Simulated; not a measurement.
**C$_{2}$H$_{7}$NSi (SMILES C=C(N)[SiH3]): density, localisation and related maps**

Input

```
crystal:
  periodic: [false, false, false]
  atoms:
    - {symbol: C, position_ang: [0.188038, 1.494285, 0.379695]}
    - {symbol: C, position_ang: [-0.074678, 0.182588, 0.314406]}
    - {symbol: N, position_ang: [-0.642115, -0.542634, 1.350755]}
    - {symbol: Si, position_ang: [0.201883, -0.726175, -1.300198]}
    - {symbol: H, position_ang: [0.567481, 2.028864, -0.480200]}
    - {symbol: H, position_ang: [0.016828, 2.071913, 1.285165]}
    - {symbol: H, position_ang: [-0.396999, -1.517624, 1.402730]}
    - {symbol: H, position_ang: [-0.636676, -0.095866, 2.255772]}
    - {symbol: H, position_ang: [-1.090532, -1.142517, -1.907228]}
    - {symbol: H, position_ang: [0.991012, -1.965415, -1.044806]}
    - {symbol: H, position_ang: [0.941060, 0.155681, -2.235592]}
basis:
  gaussian: {orbitals: def2-TZVPP}
hamiltonian: {xc: pbe0, dispersion: d4}
output: {orbitals: {seedname: orbitals}}
```

Command:

```sh
dft run in.yaml --threads 2 --pin off --events-out ev --progress --plain --max-ram 4352MiB
```

Geometry: PBE0-D4/def2-TZVP.

Theory: RKS PBE0-D4/def2-TZVPP.

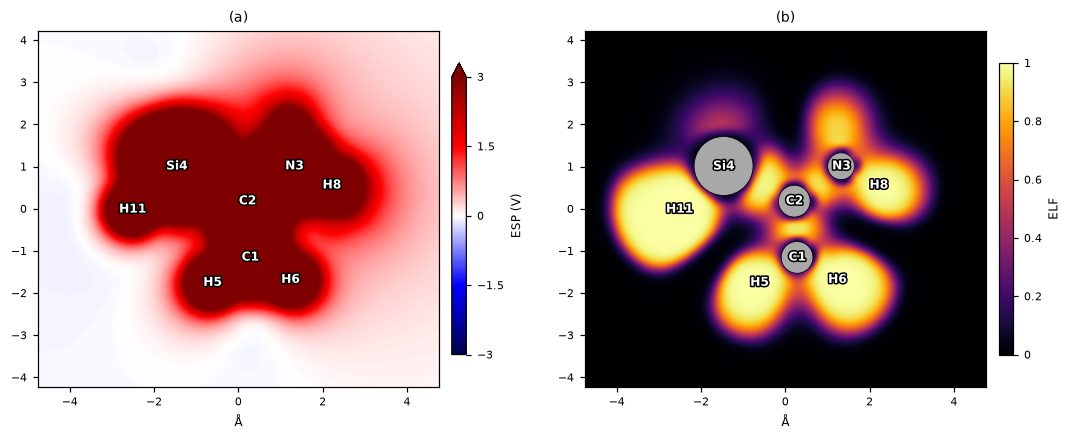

Figure 1. (a) molecular electrostatic potential; (b) ELF on the plane of atoms N3, C2 and Si4. Grey discs cover the atomic cores in the ELF map.

Question: What do the fields say about this system?

Answer: Atoms in the plane: C, N, Si and H. C–C (1.34 Å): the ELF peaks at about 0.95 between the atoms (a short, multiple covalent bond). C–N (1.39 Å): the ELF peaks at about 0.90 between the atoms: localised, covalent bonding. C–Si (1.87 Å): the ELF peaks at about 0.95 between the atoms (a covalent bond). N–H (1.01 Å): the ELF climbs to about 1 towards the hydrogen, as it does in any bond to H; an ordinary covalent bond to hydrogen. C–H (1.08 Å): the ELF climbs to about 1 towards the hydrogen (a covalent bond by its length). The potential has no marked negative region in this plane.

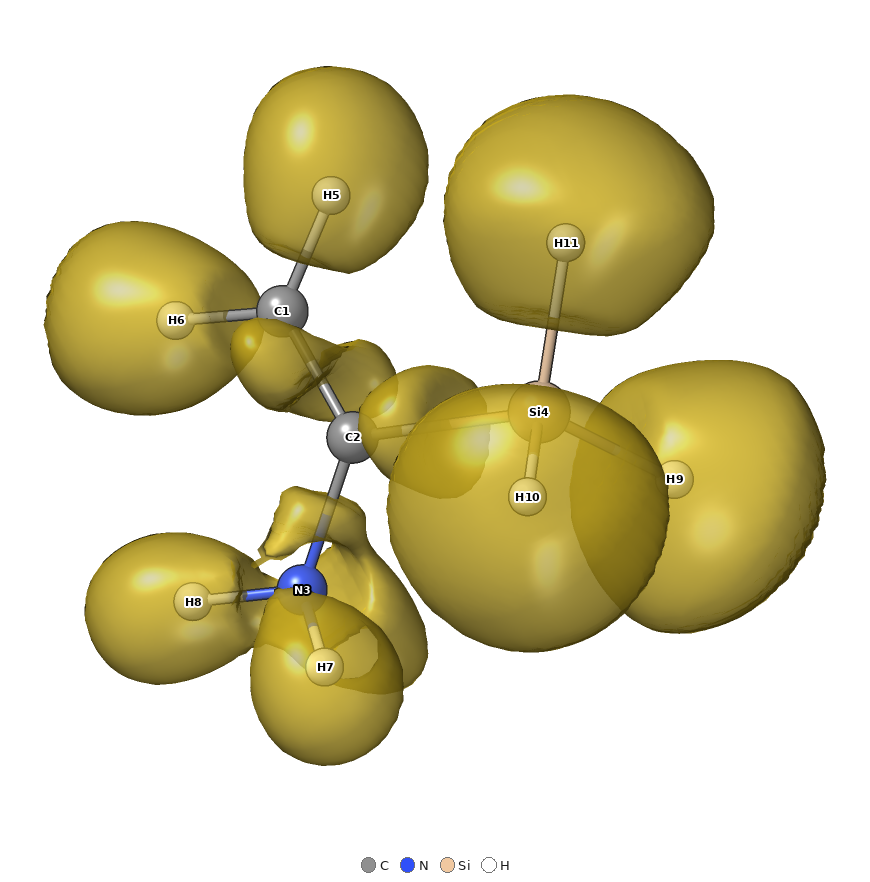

Figure 2. Isosurface of the electron localisation function at 0.8 (yellow), seen at a tilt. Only the valence region is drawn (cores and ρ < 0.01 e/Å³ removed).

Question: Identify the bonds, lone pairs and shells in this picture.

Answer: The ELF exceeds this value in one region between bonded C–C atoms (shared pairs), one region between bonded C–Si atoms (shared pairs), five regions around hydrogen nuclei and one joined region spread over several atoms (H, N), in which their bonds and any lone pairs are merged.

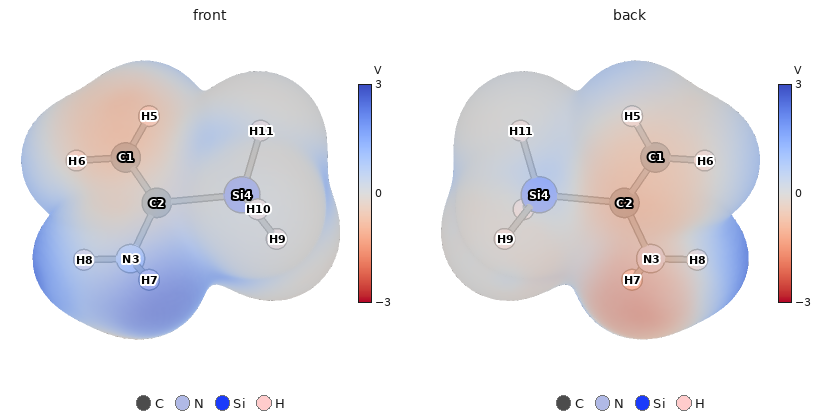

Figure 3. The molecular electrostatic potential painted on the density surface at 0.002 e/bohr³, seen from the front and from behind; the colour scale runs from red (negative) to blue (positive).

Question: Where is the surface potential most negative and most positive?

Answer: The most negative region (about −1.2 V) lies over N3, the most positive (about +2.0 V) over H7 and H8. N3 is a likely acceptor of a hydrogen bond.

The PBE0-D4/def2-TZVPP single point behind this (11 atoms in its input) needed 3 s of wall time on 2 threads of AMD EPYC 7B13. The host was shared with other jobs. The program was a development build.
